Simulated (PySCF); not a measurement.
C$_{6}$H$_{9}$AlN$_{2}$

```xyz
18

N    -2.7224   -2.0195   -0.7306
C    -2.5817   -0.8285   -0.3630
C    -1.3412   -0.0791   -0.0931
C    -1.3977    1.2369    0.3701
C    -0.2228    1.9223    0.6358
C     0.9789    1.2695    0.4292
N     1.0342    0.0255   -0.0182
Al    2.9064   -0.6560   -0.0992
C    -0.0767   -0.6379   -0.2743
H    -1.8663   -2.5538   -0.8679
H    -3.4979   -0.2619   -0.2129
H    -2.3570    1.7111    0.5211
H    -0.2419    2.9384    0.9963
H     1.9459    1.7208    0.6146
H     2.6206   -2.0946   -0.6665
H     3.2343   -0.4891    1.4355
H     3.5018    0.4493   -1.0524
H     0.0747   -1.6470   -0.6361
```

Geometry: GFN2-xTB.

All numbers below come from PySCF 2.14.0, PBE0/pcSseg-1, SCF density, gas phase, non-relativistic.

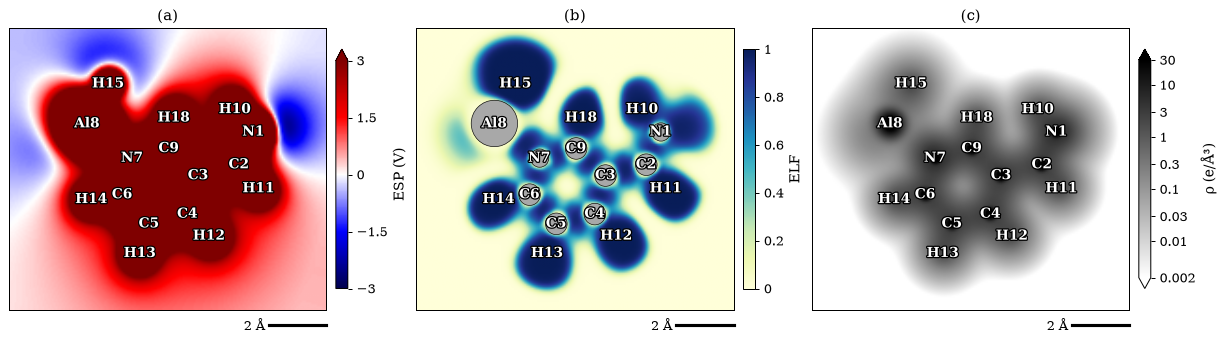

Figure 1. (a) electrostatic potential; (b) ELF; (c) electron density on the plane of atoms C6, N7 and C9. Grey discs cover the atomic cores in the ELF map.

Interpret the plot.

Answer.
- The plane passes through N, C, Al and H nuclei.
- C–N (1.25 Å): ρ at the midpoint is about 2.9 e/Å³; the ELF peaks at about 0.90 between the atoms (a short, multiple covalent bond).
- C–C (1.38 Å): the density is about 2.1 e/Å³ at the midpoint; the ELF peaks at about 0.95 between the atoms, as expected for a covalent bond.
- Al–N (1.99 Å): ρ at the midpoint is about 0.52 e/Å³; the ELF peaks at about 0.95 in the valence shell of N, 0.7 Å from its nucleus, and is about 0.70 at the midpoint.
- N–H (1.02 Å): ρ is about 2.8 e/Å³ halfway; the ELF climbs to about 1 towards the hydrogen, as it does in any bond to H; a covalent bond by its length.
- C–N (1.32 Å): the density is about 2.5 e/Å³ at the midpoint; the ELF peaks at about 0.90 between the atoms; localised, covalent bonding.
- The ELF also peaks beside N1, away from the bonds: lone-pair regions.
- In this plane, outside the dense part of the molecule, the potential is most negative (−2.3 V) near N1.

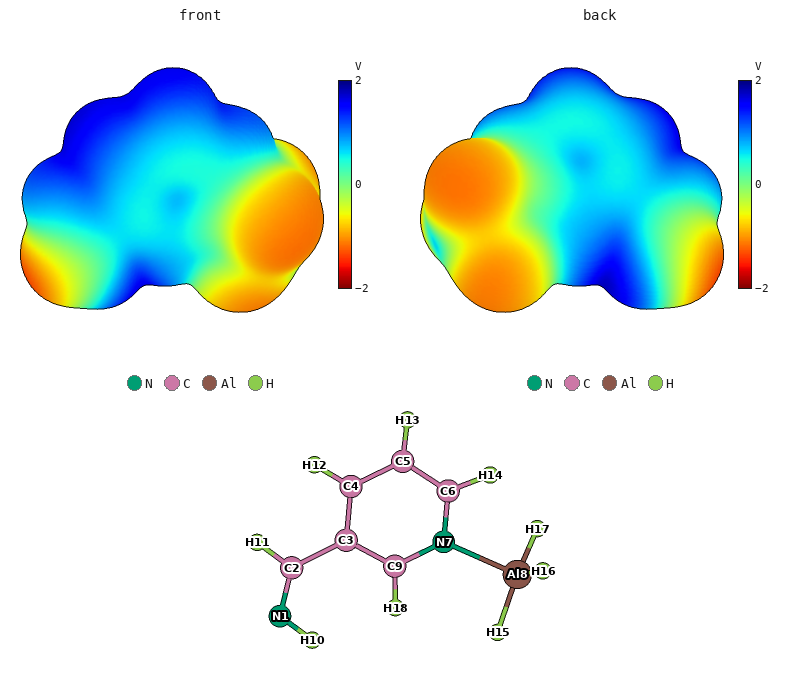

Figure 2. The molecular electrostatic potential painted on the density surface at 0.001 e/bohr³, seen from the front and from behind; the colour scale runs from red (negative) to blue (positive). The bare structure is drawn below in the same view.

Describe the electrostatic potential map.

Answer. The most negative region (about −1.3 V) lies over N1, the most positive (about +1.7 V) over H10, H12 and H18. N1 is a likely acceptor of a hydrogen bond.

What dipole moment does the calculation give?

Answer. Its dipole moment is 5.85 D.

The PBE0/pcSseg-1 NMR shielding run behind this (18 atoms in its input) took 39 s (wall time) on one thread of Arm Neoverse V2, with a peak memory of 0.93 GiB. The host was shared, so the time is rough.
